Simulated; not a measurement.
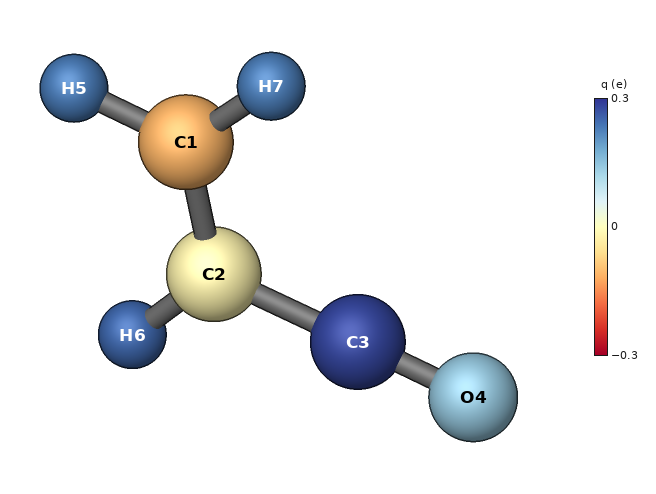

Atoms are coloured by their Mulliken charges. The species has charge +1 and is a spin singlet. Computed geometry: PBE0-D4/def2-TZVP optimisation. No frequency run is at hand to confirm it as a minimum. Method: RKS PBE0-D4/def2-TZVP.

List the Mulliken charges.

```tsv
atom	value (e)
C1	−0.11
C2	−0.02
C3	0.28
O4	0.14
H5	0.23
H6	0.25
H7	0.23
```

Mulliken values depend strongly on the basis set and can even reverse the polarity of a bond.

Time and hardware: the PBE0-D4/def2-TZVP run behind this (7 atoms in its input) took 8 s on 2 threads of Intel Xeon 6975P-C. The host was shared, so the time is rough. The program was a development build.
